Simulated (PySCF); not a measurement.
## Two runs on HfF

System: HfF, charge +1.
Method of the first run: RKS B3LYP-D4/def2-TZVPP (PySCF 2.14.0).

Text and figures count atoms from 1; the logs count them from 0 in places.

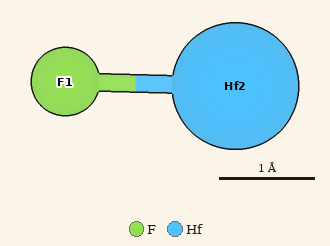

**Figure 1.** The structure (ball-and-stick view, seen at a tilt; atoms are numbered from 1 in the order of the input). Sticks mark near contacts. Bond lengths as drawn: F–Hf 1.79 Å.

## The input, the first run
```python
import json, numpy as np
from pyscf import gto, scf, dft, mp, cc, lib
mol = gto.M(atom="""
F      0.000000     0.000000     0.175445
Hf    -0.000000    -0.000000     1.966327
""", basis='def2-TZVPP', ecp={'Hf': 'def2-TZVPP'}, charge=1, spin=0, verbose=3, max_memory=4000)
def mean_field(mol):
    mf = dft.RKS(mol, xc='b3lyp')
    mf.grids.level = 3
    mf.disp = "d4"
    mf.conv_tol = 1e-10; mf.chkfile = None; mf.max_cycle = 100
    return mf
last = {}
def solved(mol):
    mf = mean_field(mol); mf.kernel(last.get('dm'))
    if not mf.converged: mf = mf.newton().run(mf.mo_coeff, mf.mo_occ).undo_soscf()
    assert mf.converged
    last['dm'] = mf.make_rdm1()
    return mf
out = {}
def energy(mol, gradient=False):
    mf = out['mf'] = solved(mol)
    e = mf.e_tot
    out.update(e=e, ref=mf.e_tot)
    if not gradient: return e
    return e, mf.nuc_grad_method().kernel()
from pyscf.geomopt import as_pyscf_method, geometric_solver
def step(mol):
    mol.verbose = 0; e, g = energy(mol, True)
    print('step  E = %.8f Eh   largest gradient = %.2e Eh/bohr' % (e, abs(g).max()), flush=True); out.setdefault('path', []).append(e)
    return e, g
done, mol = geometric_solver.kernel(as_pyscf_method(mol, step), maxsteps=150, convergence_gmax=3.9e-05, convergence_grms=2.6e-05, convergence_dmax=0.002, convergence_drms=1.3e-03, convergence_energy=1e-06, logIni='quiet.ini')
assert done
print('relaxation converged; final geometry (angstrom):')
print(mol.tostring('raw'))
mol.verbose = 3
print('Total energy: %.8f Eh' % energy(mol))
mf = out.pop('mf')
out['dipole'] = mf.dip_moment(unit='Debye').tolist()
out['x'] = mol.atom_coords(unit='angstrom').tolist()
json.dump(out, open('result.json', 'w'))
```

Command:
```bash
OMP_NUM_THREADS=2 python input.py
```

Hardware: 2 threads of AMD EPYC (Zen 3), 189 GiB of memory available, shared host.

## Output (the first run)
```
step  E = -147.63086172 Eh   largest gradient = 8.78e-03 Eh/bohr
step  E = -147.63092996 Eh   largest gradient = 4.34e-03 Eh/bohr
step  E = -147.63095439 Eh   largest gradient = 1.43e-04 Eh/bohr
step  E = -147.63095442 Eh   largest gradient = 1.79e-05 Eh/bohr
relaxation converged; final geometry (angstrom):
F          -0.00000000        0.00000000        0.16889422
Hf          0.00000000       -0.00000000        1.97116134
converged SCF energy = -147.630954423065
Total energy: -147.63095442 Eh
WARN: System has nonzero charge 1; the dipole moment is origin-dependent.
Location of origin: [0. 0. 0.]
Dipole moment(X, Y, Z, Debye):  0.00000, -0.00000, 11.55624
```

For the second run the input was changed thus:
```diff
-    mf = dft.RKS(mol, xc='b3lyp')
+    mf = dft.RKS(mol, xc='pbe')
```

Predict how the results change.

The total energies belong to different methods, so their difference says nothing on which is more stable or more accurate. The functional changes from b3lyp to PBE.

## Output (the second run)
```
step  E = -147.53575976 Eh   largest gradient = 8.45e-03 Eh/bohr
step  E = -147.53582732 Eh   largest gradient = 3.90e-03 Eh/bohr
step  E = -147.53584747 Eh   largest gradient = 1.36e-04 Eh/bohr
step  E = -147.53584750 Eh   largest gradient = 2.57e-05 Eh/bohr
relaxation converged; final geometry (angstrom):
F           0.00000000       -0.00000000        0.16859747
Hf         -0.00000000        0.00000000        1.97069581
converged SCF energy = -147.535847498726
Total energy: -147.53584750 Eh
WARN: System has nonzero charge 1; the dipole moment is origin-dependent.
Location of origin: [0. 0. 0.]
Dipole moment(X, Y, Z, Debye):  0.00000,  0.00000, 11.24072
```

## The two runs side by side

| quantity | the first run | the second run |
| --- | --- | --- |
| outcome | converged | converged |
| total energy (hartree) | −147.630954 | −147.535847 |
| wall time (shared host) | 35 s | 39 s |
